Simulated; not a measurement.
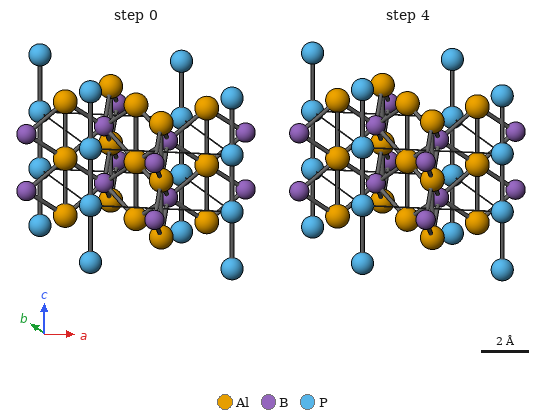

The structure of solid Al3B2P (a generated structure, set up in P6/mmm) before (left) and after (right) a relaxation, at one scale.

A ball-and-stick model of the cell of the calculation, seen slightly off an axis.

Theory: DFT PBE, scalar-relativistic, plane waves, PAW; settings changed.

The input:
```yaml
crystal:
  lattice:
    - [6.1845711814, 0.0, 0.0]
    - [-3.0922855907, 5.3559957546, 0.0]
    - [0.0, 0.0, 2.5492086284]
  atoms:
    - { symbol: Al, position: [0.5, 0.5, 0.5] }
    - { symbol: Al, position: [0.0, 0.5, 0.5] }
    - { symbol: Al, position: [0.5, 0.0, 0.5] }
    - { symbol: B, position: [0.3333333333, 0.6666666667, 0.0] }
    - { symbol: B, position: [0.6666666667, 0.3333333333, 0.0] }
    - { symbol: P, position: [0.0, 0.0, 0.0] }
basis:
  ecutwfc: 420
kpoints:
  mp_grid: { grid: [6, 6, 14] }
hamiltonian:
  xc: pbe
scf:
  occupations: { method: gaussian, width: 0.1 }
  n_extra_bands: 2
output:
  forces: true
  eigenvalues: true
  stress: true
relax:
  adjacent_minimum: "off"
  f_tol: 0.01
  max_steps: 80
  cell: { stress_tol: 0.05 }
```

Command:
```bash
dft run input.yaml --threads 1 --pin off --max-ram 2560MiB --backend cpu --events-out ev --progress --plain --runs-dir out
```

### What changed between the two?

No atom moves by more than 0.005 Å relative to the cell. Cell: a = b 6.185 → 6.106 Å (−1.3 %), c 2.549 → 2.598 Å (+1.9 %). Volume −0.6 %. Some distances before and after: Al1–Al1 2.549 → 2.598 Å, P6–P6 2.549 → 2.598 Å. The space group stays P6/mmm (No. 191). Over 3 accepted moves (4 points after the start) the energy falls by 6.2 meV per atom. All forces vanish by symmetry, so only the cell relaxes. The pressure goes from 0.13 to 0.01 GPa. The SCF was repeated once at an unchanged geometry on a basis and grid sized afresh for the cell, which shifted the energy by less than 0.05 meV per atom at most. The run took 23 s on 1 thread of Arm Neoverse V1, on a shared host, peak memory 0.37 GiB.
